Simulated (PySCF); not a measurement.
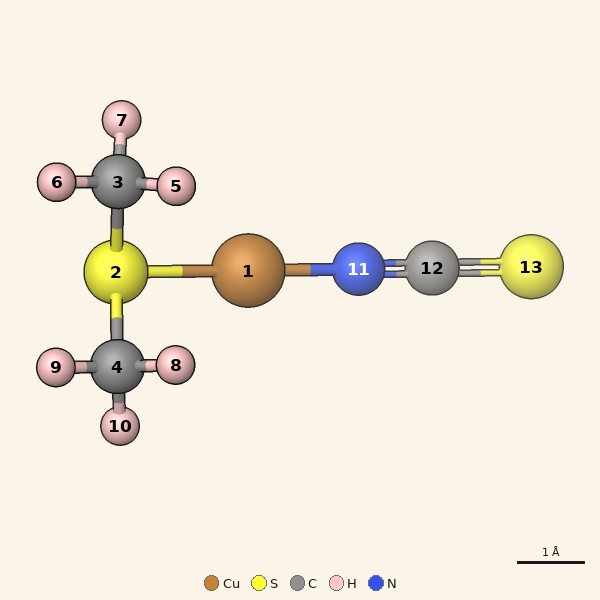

Orthographic view. Depth is shown by fading: the farther an atom, the more it takes the colour of the background. Charge 0, singlet. The computed structure is the end point of a PBE0-D3(BJ)/def2-SVP optimisation. No frequency run is at hand to confirm it as a minimum.

Give the geometry as a Z-matrix, atoms in numerical order, with these reference atoms: 2 to 1; 3 to 2, 1; 4 to 2, 3, 1; 5 to 3, 2, 4; 6 to 3, 5, 2; 7 to 3, 5, 6; 8 to 4, 2, 3; 9 to 4, 8, 2; 10 to 4, 8, 9; 11 to 1, 3, 7; 12 to 11, 5, 3; 13 to 12, 5, 3.

```
Cu 
S    1   2.190
C    2   1.809   1   104.3
C    2   1.809   3   101.0   1   108.3
H    3   1.098   2   111.2   4    57.1
H    3   1.099   5   110.6   2   121.6
H    3   1.098   5   109.5   6   120.5
H    4   1.098   2   111.2   3   -57.3
H    4   1.099   8   110.6   2  -121.6
H    4   1.098   8   109.5   9  -120.5
N    1   1.809   3   145.4   7    64.6
C   11   1.187   5   145.5   3   151.1
S   12   1.602   5   152.4   3   150.8
```

Cost: the PBE0-D3(BJ)/def2-SVP geometry optimisation behind this (13 atoms in its input) needed 3.4 min of wall time on one thread of AMD EPYC, with a peak memory of 0.63 GiB. The host was shared with other jobs.
